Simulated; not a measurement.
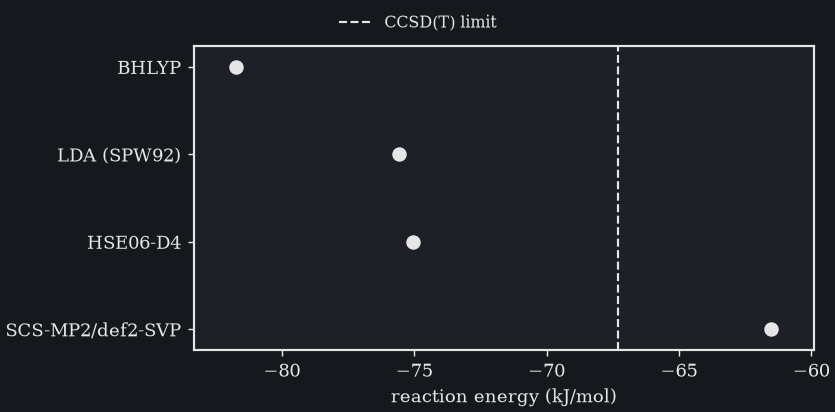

Electronic reaction energy of CH₄BrInO (C[O][InH][Br]) + CH₆SSi (CS[SiH3]) → InH₂Br ([Br][InH2]) + C₂H₈OSSi (CO[SiH2]SC) (SMILES in brackets) at several levels (functionals in def2-TZVPP unless a basis is named), isolated molecules at PBE0-D4 triple-zeta geometries, minima by their frequencies, no zero-point or thermal terms. The line is frozen-core CCSD(T) at the basis limit (MP2 extrapolated from triple and quadruple zeta, plus CCSD(T) less MP2 in a smaller set). No dispersion term is added to BHLYP. The distance of SCS-MP2/def2-SVP to the limit includes basis error. Core potentials past Kr. The limit lies 4.7 kJ/mol from CCSD(T)/def2-TZVPP, so the line itself is uncertain by a part of that.

Q: Which level comes closest to the line (CCSD(T) limit), and which misses most?

A: Closest SCS-MP2/def2-SVP (−61.5 kJ/mol), against −67.3 kJ/mol; farthest BHLYP (−81.7 kJ/mol).

Q: What range do the values span, the line included?

A: From −81.7 kJ/mol (BHLYP) to −61.5 kJ/mol (SCS-MP2/def2-SVP).

Known limits of this run: no scalar relativity up to krypton; outer-core shells are correlated without core-valence functions, which makes the correlated values less sure; spin-orbit coupling is left out, and with In it can shift these values; one conformer of each flexible molecule.
